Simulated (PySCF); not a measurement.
**C₂H₈F₂OSi₂: density, localisation and related maps**

```yaml
atoms:
  - { symbol: F, position_ang: [-2.2445, -0.9393, -1.4250] }
  - { symbol: C, position_ang: [-2.3210, -0.4069, -0.1699] }
  - { symbol: F, position_ang: [-3.5370, 0.1219, -0.0031] }
  - { symbol: O, position_ang: [-1.3351, 0.4501, 0.1434] }
  - { symbol: C, position_ang: [0.0520, -0.0032, 0.3438] }
  - { symbol: Si, position_ang: [0.9526, 1.4491, 1.2301] }
  - { symbol: Si, position_ang: [0.7442, -0.7433, -1.3189] }
  - { symbol: H, position_ang: [-2.3464, -1.2545, 0.4761] }
  - { symbol: H, position_ang: [0.0906, -0.7979, 1.0746] }
  - { symbol: H, position_ang: [-0.0388, 2.1785, 1.9818] }
  - { symbol: H, position_ang: [1.9704, 0.7746, 2.1574] }
  - { symbol: H, position_ang: [1.6237, 2.3456, 0.3272] }
  - { symbol: H, position_ang: [0.5799, -2.2182, -1.4674] }
  - { symbol: H, position_ang: [2.2029, -0.3146, -1.2687] }
  - { symbol: H, position_ang: [0.1666, -0.0821, -2.4218] }
```

Geometry: GFN2-xTB, MD frame at 250 fs, 300 K.

These are results of PySCF, PBE0/pcSseg-1, SCF density, gas phase, non-relativistic, not measurements.

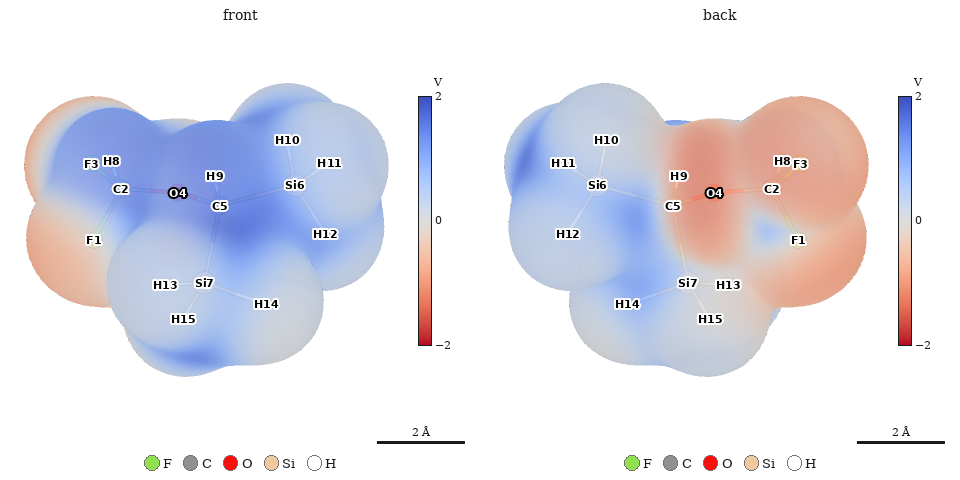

Figure 1. The electrostatic potential painted on the density surface at 0.002 e/bohr³, seen from the front and from behind; the colour scale runs from red (negative) to blue (positive).

Which sites attract a positive test charge, and which a negative one?

Answer. A positive charge is drawn to the negative regions and a negative charge to the positive ones. The most negative region (about −1.0 V, or −23 kcal/mol for a unit charge) lies over O4, the most positive (about +1.5 V, or +35 kcal/mol for a unit charge) over Si6 and Si7. O4 is a likely acceptor of a hydrogen bond.

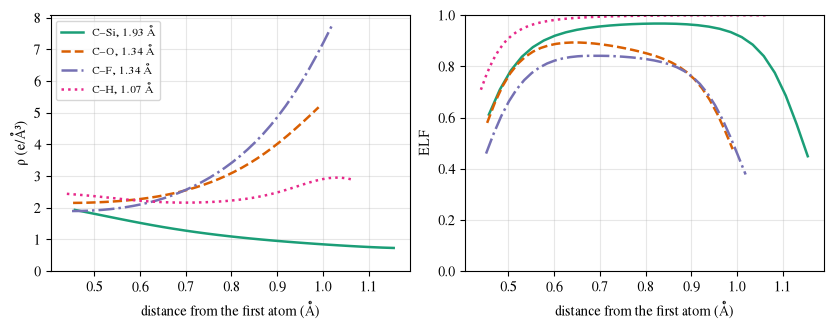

Figure 2. Electron density and electron localisation function along straight lines between neighbouring atoms. The curves leave out the atomic cores.

What can be read from the curves?

Answer. C–Si (1.93 Å): ρ is about 0.88 e/Å³ halfway; the ELF peaks at about 0.95 between the atoms (a shared electron pair).
C–O (1.34 Å): ρ at the midpoint is about 2.5 e/Å³; the ELF peaks at about 0.90 between the atoms, as expected for a shared but strongly polarised pair.
C–F (1.34 Å): ρ at the midpoint is about 2.4 e/Å³; the ELF peaks at about 0.85 between the atoms, as expected for a shared but strongly polarised pair.
C–H (1.07 Å): ρ at the midpoint is about 2.3 e/Å³; the ELF climbs to about 1 towards the hydrogen, as it does in any bond to H: an ordinary covalent bond to hydrogen.

Timing: the PBE0/pcSseg-1 NMR shielding run behind this (15 atoms in its input) took 31 s of wall time on one thread of Intel Xeon Platinum 8488C, with a peak memory of 0.79 GiB. The host was shared with other jobs.
